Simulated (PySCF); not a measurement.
C₅H₉AlO₂ (AlMe2(malonaldehydate))

The calculation's input:

```
{"job": {"kind": "nmr", "xc": "PBE0", "basis": {"default": "pcSseg-1", "Al": "pcSseg-2"}}, "charge": 0, "multiplicity": 1}
Al     0.626708    -0.015487     0.441225
C      0.367365    -0.084963     2.377547
H     -0.691207     0.013958     2.669693
H      0.925673     0.714455     2.893654
H      0.731543    -1.041114     2.791528
C      2.382344    -0.004798    -0.417767
H      2.318890    -0.102495    -1.514261
H      3.014933    -0.831753    -0.052392
H      2.930630     0.929057    -0.205505
O     -0.419301     1.377017    -0.275946
C     -1.452308     1.266651    -0.996751
C     -2.028068     0.066578    -1.423708
C     -1.474706    -1.168350    -1.072637
O     -0.444303    -1.341482    -0.361032
H     -1.927517     2.214494    -1.307096
H     -2.922387     0.094090    -2.045324
H     -1.966809    -2.086448    -1.440967
```

Command:

```sh
OMP_NUM_THREADS=1 python probes_run.py task.json out
```

Geometry: PBE0-D3(BJ)/def2-SVP.

Computed with PBE0/pcSseg-1 Al:pcSseg-2, SCF density, gas phase, non-relativistic (PySCF 2.14.0).

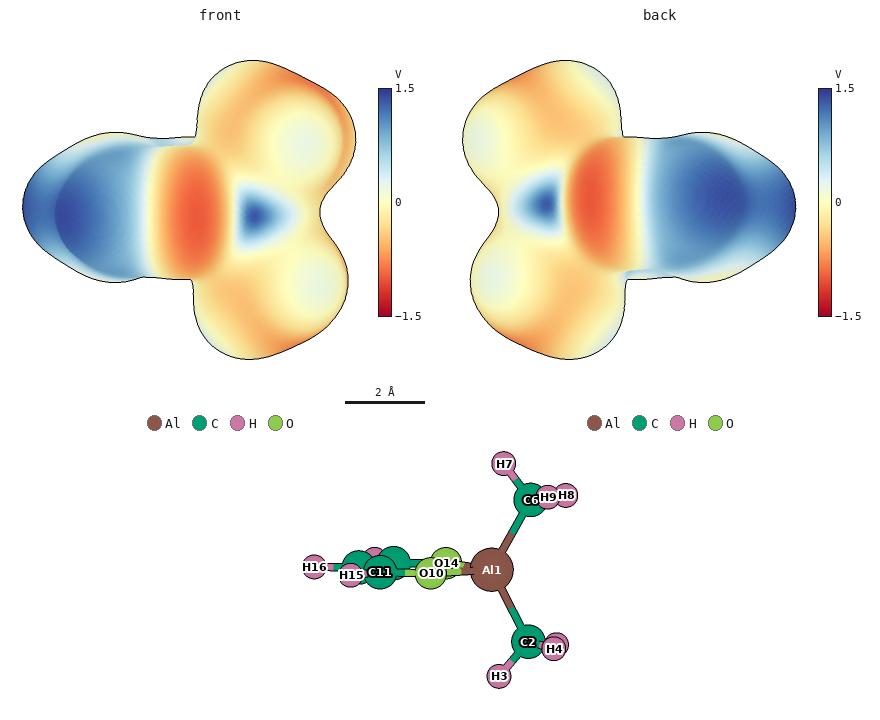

Figure 1. The molecular electrostatic potential painted on the density surface at 0.002 e/bohr³, seen from the front and from behind; the colour scale runs from red (negative) to blue (positive). The bare structure is drawn below in the same view.

> Which sites attract a positive test charge, and which a negative one?

A positive charge is drawn to the negative regions and a negative charge to the positive ones. The most negative region (about −1.0 V) lies over O10 and O14, the most positive (about +1.4 V) over Al1, H15, H16 and H17.

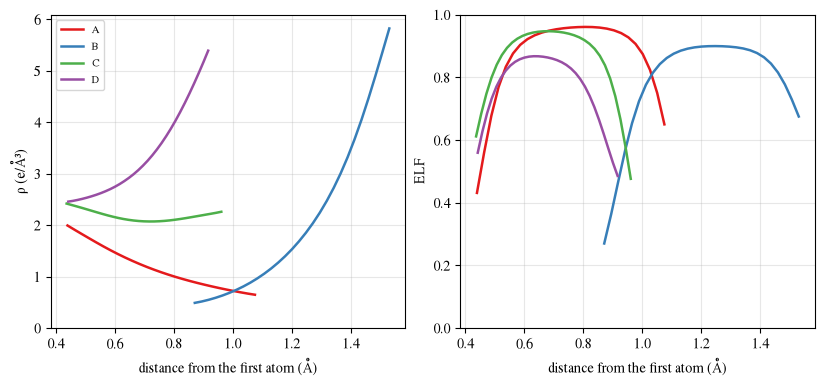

Figure 2. Electron density and ELF along straight lines between neighbouring atoms. The curves leave out the atomic cores.

> Which curve belongs to which contact (Al–O, C–Al, C–C and C–O)? The first atom named is at distance zero.

Curve A: C–Al (1.95 Å): ρ is about 0.75 e/Å³ halfway; the ELF peaks at about 0.95 between the atoms: a polar covalent bond. Curve B: Al–O (1.88 Å): ρ is about 0.59 e/Å³ halfway; the ELF peaks at about 0.90 in the valence shell of O, 0.6 Å from its nucleus, and is about 0.55 at the midpoint. Curve C: C–C (1.40 Å): ρ is about 2.1 e/Å³ halfway; the ELF peaks at about 0.95 between the atoms: localised, covalent bonding. Curve D: C–O (1.26 Å): ρ at the midpoint is about 2.9 e/Å³; the ELF peaks at about 0.85 between the atoms, as expected for a short, strongly polar bond.

The PBE0/pcSseg-1 Al:pcSseg-2 NMR shielding run behind this (17 atoms in its input) took 46 s (wall time) on one thread of Arm Neoverse V1, with a peak memory of 1.1 GiB. The host was shared with other jobs.
